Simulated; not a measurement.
# Scatterers in a linear Sn chain, part 2 of 6

Wanted: T(E), conductance and thermopower of the chain with each of a few defects.

DFT PBE, plane waves, PAW; relaxation of a chain's period (the session's first sound run).

So far. Step 2 (The relaxed wire): The cell's length comes to 2.787 Å with no moment.

## 3. The perfect wire

This step: DFT PBE, plane waves, PAW; channels and complex bands of a perfect chain.

At the relaxed period the Bloch states of the perfect chain are found at each energy: those that move forward count the open channels, and those that decay describe how a disturbance dies away inside the wire itself. An energy step of 0.035 eV is under the 0.039 eV that the program asks for its thermal average at 300 K.

Input file input.yaml:

```yaml
crystal:
  lattice:
    - [7.5, 0.0, 0.0]
    - [0.0, 7.5, 0.0]
    - [0.0, 0.0, 2.7874445501]
  atoms:
    - { symbol: Sn, position: [0.5, 0.5, 0.0] }
kpoints:
  mp_grid: { grid: [1, 1, 29] }
scf:
  occupations: { method: fermi_dirac, width: 0.05 }
hamiltonian:
  xc: pbe
output:
  transmission:
    e_range: [-2, 2]
    de: 0.035
    kmesh: [1, 1]
    reduced_basis: true
    leads: [[0, 0]]
```

Started as:

```sh
$ dft run input.yaml --threads 4 --pin off --max-ram 8192MiB --backend cpu --events-out ev --progress --plain --runs-dir out
```

Numbers of over 12 decimals in the logs are rounded to 6 here.

What it wrote:

```text
[...]
Crystal: 1 atoms, lattice volume = 156.794 Å³
Basis set: ecut = 420 eV, 3129 PW (Γ)
Bands: 11, of which v1, the nominal top of the filled ones, is band 7 counted from 1 (6 counted from 0)
Symmetry: 16 space group operations
[...]
k-points: 15 of 29
[...]
SCF iter   1: F=—  HF=-6022.832337 eV  |F-HF|=—  |Δ(HF+E_count)|=         —  Δρ=1.40e-3  dr2=4.59e-3  ethr=1.77e-3  ⟨swp⟩=6.0  Hψ=1175  notcnv=0
[...]
SCF iter   6: F=-6022.831583 eV  HF=-6022.831583 eV  |F-HF|=1.14e-9  |Δ(HF+E_count)|=   9.83e-8  Δρ=1.17e-6  dr2=1.17e-9  ethr=3.77e-10  ⟨swp⟩=2.0  Hψ=691  notcnv=0
SCF 1 converged in 6 iterations: F = -6022.831583 eV  dr2 = 1.17e-9
[...]
transmission: 4 of 24 steps passed
transmission: 8 of 24 steps passed
[...]
transmission: 24 of 24 steps passed
SCF converged after 6 iterations
Free energy (F): -6022.831583 eV
[...]
Internal energy: -6022.820303 eV  (E = F + TS)
E sigma→0 (E₀):  -6022.825943 eV
Entropy (-TS):   -0.011280 eV (-11.280 meV/atom)
Fermi energy:    -1.732807 eV
[...]
--- Band table (eV; the first three rows and the last of 15) ---
  k-point 0: bands = [... 3 lower, -22.8928, -22.8928, -9.9878, -2.5106, -2.5106, 1.2713, 2.6196, 4.0048]
  k-point 1: bands = [... 3 lower, -22.8961, -22.8961, -9.9648, -2.4848, -2.4848, 1.2937, 2.6421, 4.0268]
  k-point 2: bands = [... 3 lower, -22.9056, -22.9056, -9.8957, -2.4075, -2.4075, 1.3608, 2.7098, 4.0928]
  k-point 14: bands = [... 3 lower, -23.0137, -22.7250, -5.2873, -4.1607, 1.2939, 1.2939, 4.7280, 4.7280]
--- Transmission ---
  basis      : 497 plane waves across, 4 finite elements along
  points     : 1, standing for a mesh of 1 x 1
  filling    : by the input's occupations and mesh, since the crystals that have channels conduct as metals do. If one of these is a semiconductor, that mesh has misplaced its level
  energies   : 115 from -2.000000 to 1.990000 eV about the Fermi level, 0.035000 eV apart; the leads are filled to 0.000000 eV, and channels, transmission and decay are at -0.005000 eV
  crystal 0  : Sn1, at the sites [0, 0], period 2.7874 Å: whole cells are its period
    offset         : up to 0.0000 Å between an atom of the period and one for which it stands
    filled         : 9.5 meV over the level at which it is neutral
    channels       : 3.000000e0 a spin
    conductance    : 4.1323e14 S/m² at 300 K; may be off by some 0.0 % by where its bands' edges are placed, 0.0 % from the distance to neutral
```

It took 6.1 s on 4 threads of AMD EPYC 9B14 (Zen 4), shared host; peak memory 0.54 GiB.

This step gave:

```yaml
energy_at_zero_smearing: -6022.8259 eV
channels_at_the_energy_nearest_the_fermi_level_one_spin: 3
conductance_of_the_lead_as_this_run_defines_it: 3.000 G₀
band_gap: 0 eV
```

Open channels of the lead, one spin against energy, zero at the Fermi level:

```
energy (eV)  open channels of the lead, one spin
     -2.000                                    1
     -1.790                                    1
     -1.615                                    1
     -1.405                                    1
     -1.195                                    1
     -0.985                                    1
     -0.810                                    1
     -0.600                                    3
     -0.390                                    3
     -0.215                                    3
     -0.005                                    3
      0.205                                    3
      0.415                                    3
      0.590                                    3
      0.800                                    3
      1.010                                    3
      1.185                                    3
      1.395                                    3
      1.605                                    3
      1.815                                    3
```

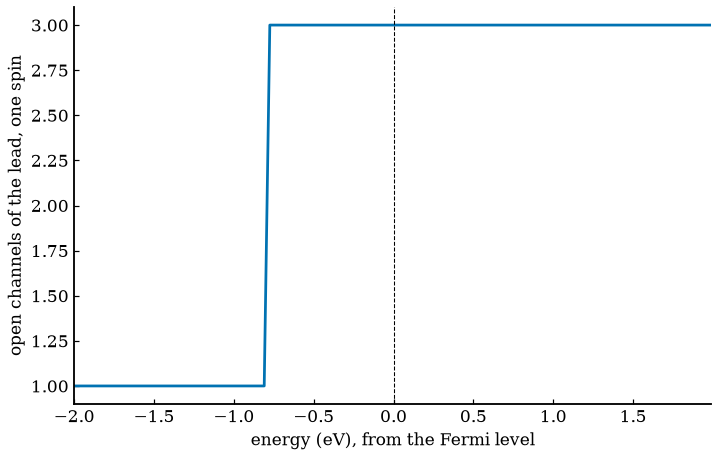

Open channels of the lead, one spin, plotted against energy.

The slowest values at each energy, most degenerate partners merged, listed up to 1.5 1/Å. The Im kz of the slowest decaying states by energy, zero at the Fermi level:

```
energy (eV)  decay 1 (Å⁻¹)  decay 2 (Å⁻¹)  decay 3 (Å⁻¹)  decay 4 (Å⁻¹)
     -2.000          0.526           1.16           1.31           1.42
     -1.510          0.410           1.10           1.25           1.38
     -0.985          0.219           1.04           1.20           1.34
     -0.495          0.972           1.14           1.30           1.31
     -0.005          0.901           1.08           1.25           1.26
      0.485          0.824           1.02           1.20           1.20
      1.010          0.733          0.946           1.14           1.15
      1.500          0.637          0.874           1.08           1.10
```

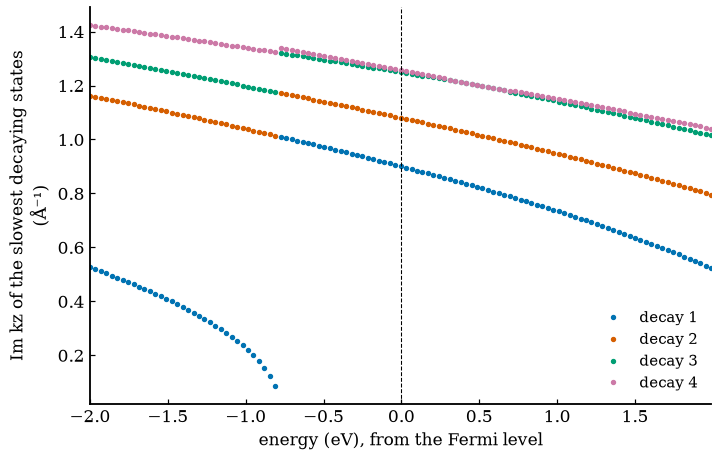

Im kz of the slowest decaying states, plotted against energy.

By hand: the program gives 4.1323 × 10^14 S/m² over the cell's cross-section of 56.25 Å² = 5.625 × 10^-19 m², so one cell conducts 2.324 × 10^-4 S. Divided by G0 = 2e²/h = 7.748 × 10^-5 S this is 3.00 G0, a resistance of 4.30 kΩ.

At the computed energy nearest the Fermi level there are 3 channels a spin, and the thermal average gives 3.00 G₀.

## 4. Relaxing the junction, 14 atoms, spin none, defect HH set into the chain

This step: DFT PBE, plane waves, PAW; relaxation of a junction in a chain, ends held.

System of this step: linear Sn chain, HH set into the chain. The cell holds 14 atoms: 12 Sn and 2 H. Its edges and angles: a = 7.500 Å, b = 7.500 Å, c = 34.944 Å, α = 90.0°, β = 90.0°, γ = 90.0°. Regions: held atoms, 7 atoms (7 Sn); free atoms, 7 atoms (5 Sn and 2 H). Vacuum lies along a and b. The structure's axis is c.

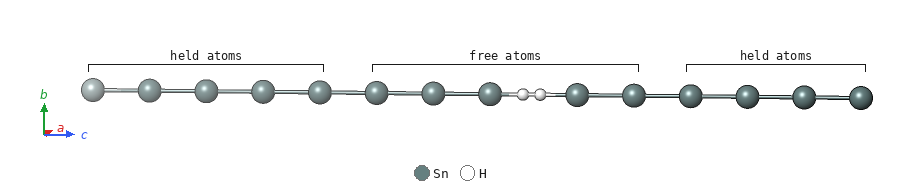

The cell of this step (tin teal, hydrogen white). Some periodic images of atoms are drawn too.

7 atoms at the defect are free to relax, while 7 stay where the perfect chain has them, so that the ends still repeat as a lead.

Input file input.yaml:

```yaml
crystal:
  lattice:
    - [7.5, 0.0, 0.0]
    - [0.0, 7.5, 0.0]
    - [0.0, 0.0, 34.9439346008]
  atoms:
    - { symbol: Sn, position: [0.5, 0.5, 0.0] }
    - { symbol: Sn, position: [0.5, 0.5, 0.079769052] }
    - { symbol: Sn, position: [0.5, 0.5, 0.159538105] }
    - { symbol: Sn, position: [0.5, 0.5, 0.239307157] }
    - { symbol: Sn, position: [0.5, 0.5, 0.31907621] }
    - { symbol: Sn, position: [0.5, 0.5, 0.398845262] }
    - { symbol: Sn, position: [0.5, 0.5, 0.478614314] }
    - { symbol: Sn, position: [0.5, 0.5, 0.601154738] }
    - { symbol: Sn, position: [0.5, 0.5, 0.68092379] }
    - { symbol: Sn, position: [0.5, 0.5, 0.760692843] }
    - { symbol: Sn, position: [0.5, 0.5, 0.840461895] }
    - { symbol: Sn, position: [0.5, 0.5, 0.920230948] }
    - { symbol: H, position: [0.5, 0.5, 0.524831205] }
    - { symbol: H, position: [0.5, 0.5, 0.549155884] }
kpoints:
  mp_grid: { grid: [1, 1, 2] }
scf:
  occupations: { method: fermi_dirac, width: 0.05 }
hamiltonian:
  xc: pbe
relax:
  constraints: [{ sites: [0, 1, 2, 3, 9, 10, 11] }]
  f_tol: 0.03
  max_steps: 40
```

What it wrote:

```text
[...]
Crystal: 14 atoms, lattice volume = 1965.596 Å³
Basis set: ecut = 420 eV, 38469 PW (Γ), exchange–correlation on 108×108×480 points (8 copies of the dense FFT grid, shifted against one another)
Bands: 102, of which v1, the nominal top of the filled ones, is band 85 counted from 1 (84 counted from 0)
Symmetry: 8 space group operations
[...]
k-points: 2
[...]
SCF iter   1: F=—  HF=-72303.235030 eV  |F-HF|=—  |Δ(HF+E_count)|=         —  Δρ=2.59e-3  dr2=1.17e0  ethr=1.77e-3  ⟨swp⟩=6.5  Hψ=765  notcnv=0
[...]
SCF iter   7: F=-72303.173228 eV  HF=-72303.173231 eV  |F-HF|=3.30e-6  |Δ(HF+E_count)|=   6.18e-7  Δρ=8.31e-6  dr2=4.00e-6  ethr=1.32e-8  ⟨swp⟩=4.0  Hψ=653  notcnv=0
SCF 1 converged in 7 iterations: F = -72303.173228 eV  dr2 = 4.00e-6
[...]
relax step   1: F+E_penalty+E_count = -72303.17322800 eV  Δ(F+E_penalty+E_count) = +0.000e0 eV  max|allowed force component| = 4.943e0 eV/Å  Δτ_max = 0.0000 Å  (7 SCF iters, dr2 threshold 2.25e-5 eV, accepted)
[...]
SCF iter   7: F=-72304.031508 eV  HF=-72304.031511 eV  |F-HF|=2.76e-6  |Δ(HF+E_count)|=   3.91e-6  Δρ=1.06e-5  dr2=5.13e-6  ethr=2.22e-8  ⟨swp⟩=5.0  Hψ=615  notcnv=0
SCF 2 converged in 7 iterations: F = -72304.031508 eV  dr2 = 5.13e-6
[...]
relax step   2: F+E_penalty+E_count = -72304.03150842 eV  Δ(F+E_penalty+E_count) = -8.583e-1 eV  max|allowed force component| = 1.354e0 eV/Å  Δτ_max = 0.1948 Å  (7 SCF iters, dr2 threshold 1.00e-4 eV, accepted)
[...]
SCF iter   7: F=-72304.381807 eV  HF=-72304.381840 eV  |F-HF|=3.28e-5  |Δ(HF+E_count)|=   2.36e-5  Δρ=2.97e-5  dr2=5.78e-5  ethr=5.88e-8  ⟨swp⟩=3.5  Hψ=696  notcnv=0
SCF 3 converged in 7 iterations: F = -72304.381807 eV  dr2 = 5.78e-5
relax step   3: F+E_penalty+E_count = -72304.38180682 eV  Δ(F+E_penalty+E_count) = -3.503e-1 eV  max|allowed force component| = 1.368e0 eV/Å  Δτ_max = 0.1940 Å  (7 SCF iters, dr2 threshold 1.00e-4 eV, accepted)
[...]
relax step   4: F+E_penalty+E_count = -72304.51168023 eV  Δ(F+E_penalty+E_count) = -1.299e-1 eV  max|allowed force component| = 3.644e-1 eV/Å  Δτ_max = 0.1227 Å  (8 SCF iters, dr2 threshold 1.00e-4 eV, accepted)
[...]
relax step   5: F+E_penalty+E_count = -72304.51455318 eV  Δ(F+E_penalty+E_count) = -2.873e-3 eV  max|allowed force component| = 1.725e-1 eV/Å  Δτ_max = 0.0275 Å  (7 SCF iters, dr2 threshold 9.41e-6 eV, accepted)
[...]
relax step   6: F+E_penalty+E_count = -72304.51549400 eV  Δ(F+E_penalty+E_count) = -9.408e-4 eV  max|allowed force component| = 1.644e-2 eV/Å  Δτ_max = 0.0130 Å  (6 SCF iters, dr2 threshold 2.11e-6 eV, accepted)
[...]
SCF iter   4: F=-72304.515494 eV  HF=-72304.515494 eV  |F-HF|=2.78e-9  |Δ(HF+E_count)|=   2.49e-8  Δρ=4.68e-7  dr2=7.50e-9  ethr=5.88e-11  ⟨swp⟩=4.0  Hψ=677  notcnv=0
SCF 7 converged in 4 iterations: F = -72304.515494 eV  dr2 = 7.50e-9
relax step   7: F+E_penalty+E_count = -72304.51549425 eV  Δ(F+E_penalty+E_count) = -2.494e-7 eV  max|allowed force component| = 1.630e-2 eV/Å  Δτ_max = 0.0000 Å  (4 SCF iters, accepted)
SCF converged after 4 iterations
Free energy (F): -72304.515494 eV
[...]
Internal energy: -72304.347280 eV  (E = F + TS)
E sigma→0 (E₀):  -72304.431387 eV
Entropy (-TS):   -0.168214 eV (-12.015 meV/atom)
Fermi energy:    -1.814552 eV
[...]
--- Forces (eV/Å), atoms counted from 1 ---
  atom   1  Sn    -0.00000000     0.00000000     0.25216498
  atom   2  Sn    -0.00000000     0.00000000    -0.35597379
  atom   3  Sn     0.00000000     0.00000000    -0.03814472
  atom   4  Sn     0.00000000     0.00000000    -0.65687861
  atom   5  Sn     0.00000000     0.00000000     0.01293438
  atom   6  Sn     0.00000000     0.00000000     0.00599605
  atom   7  Sn     0.00000000     0.00000000    -0.01040775
  atom   8  Sn     0.00000000     0.00000000     0.01351095
  atom   9  Sn     0.00000000     0.00000000    -0.01108866
  atom  10  Sn    -0.00000000     0.00000000     0.65667032
  atom  11  Sn    -0.00000000     0.00000000     0.05172347
  atom  12  Sn    -0.00000000     0.00000000     0.09270937
  atom  13  H      0.00000000     0.00000000    -0.01629632
  atom  14  H     -0.00000000     0.00000000     0.00310376
  max |Σ_I F_I| component: 2.34e-5 eV/Å
--- Relaxed structure (7 steps of the walk, 7 accepted, 0 SCFs on fresh bases) ---
  F+E_penalty+E_count = -72304.51549425 eV   max|allowed force component| = 1.630e-2 eV/Å
  atoms:
    - { symbol: Sn, position: [0.5, 0.5, 0.0] }
    - { symbol: Sn, position: [0.5, 0.5, 0.079769052] }
    - { symbol: Sn, position: [0.5, 0.5, 0.159538105] }
    - { symbol: Sn, position: [0.5, 0.5, 0.239307157] }
    - { symbol: Sn, position: [0.5, 0.5, 0.314910] }
    - { symbol: Sn, position: [0.5, 0.5, 0.389515] }
    - { symbol: Sn, position: [0.5, 0.5, 0.463561] }
    - { symbol: Sn, position: [0.5, 0.5, 0.612053] }
    - { symbol: Sn, position: [0.5, 0.5, 0.686091] }
    - { symbol: Sn, position: [0.5, 0.5, 0.760692843] }
    - { symbol: Sn, position: [0.5, 0.5, 0.840461895] }
    - { symbol: Sn, position: [0.5, 0.5, 0.920230948] }
    - { symbol: H, position: [0.5, 0.5, 0.526656] }
    - { symbol: H, position: [0.5, 0.5, 0.548854] }
```

The job ended after 26 s (4 threads; peak memory 2.4 GiB; 96 s of CPU time).

Relaxation path:

```
step  energy less that of the first step (eV)  largest force component (eV/Å)
   1                                   0.0000                          4.9428
   2                                  -0.8583                          1.3541
   3                                  -1.2086                          1.3685
   4                                  -1.3385                          0.3644
   5                                  -1.3413                          0.1725
   6                                  -1.3423                          0.0164
   7                                  -1.3423                          0.0163
```

The run keeps the 8 symmetry operations that it works with, so distortions that break them were not tested.

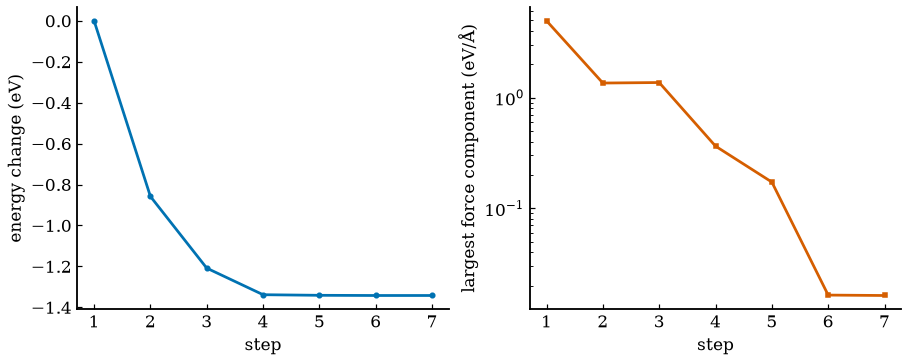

Energy and largest force along the relaxation.

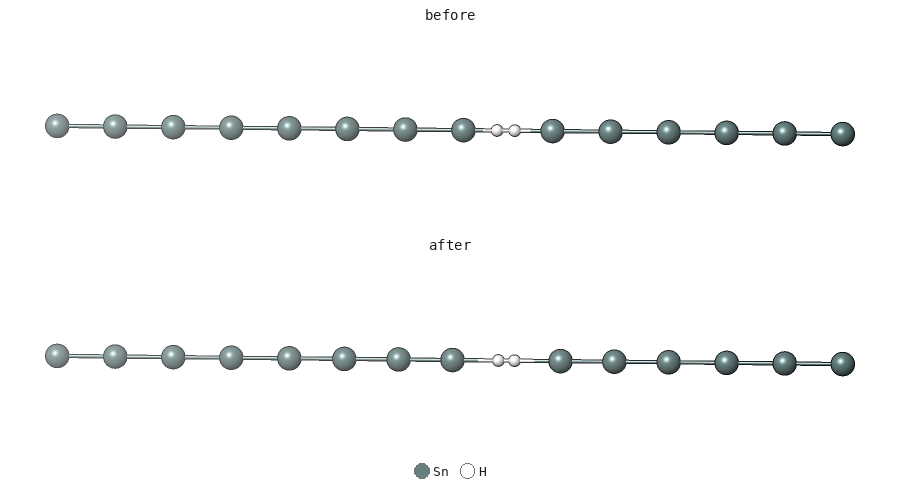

Before and after, at one scale.

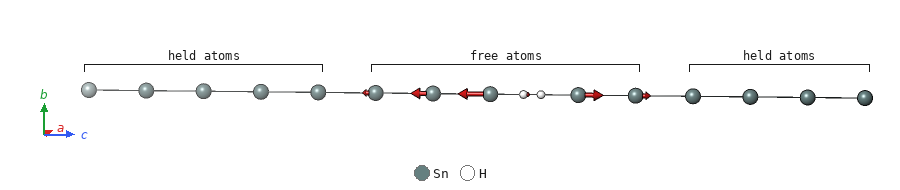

Displacements in the relaxation, exaggerated; the longest in the cell stands for 0.53 Å. Some periodic images of atoms are drawn too.

The atoms that moved most (Å):

```
atom     dx     dy      dz  length
 Sn7  0.000  0.000  -0.526   0.526
 Sn8  0.000  0.000   0.381   0.381
 Sn6  0.000  0.000  -0.326   0.326
 Sn9  0.000  0.000   0.181   0.181
 Sn5  0.000  0.000  -0.146   0.146
 H13  0.000  0.000   0.064   0.064
 H14  0.000  0.000  -0.011   0.011
```

Numbers from this step:

- energy at zero smearing: -72304.4314 eV

The largest force component on a free atom ends at 0.016 eV/Å, under the limit of 0.03. The first H ends nearest to H at 0.78 Å. 1 atom of the wire itself, hydrogen apart, moved by over 0.45 Å, up to 0.53 Å.

(Continued in part 3 of 6.)

[Logs are printed without paths, hosts, clocks, repeated set-up lines and the standing remarks that a program may print on its own settings, such as how far it seeks lower states.]

[Hosts, paths, dates, database ids (printed as entryN), source tags and the programs' standing remarks are cut or masked in the printed files.]
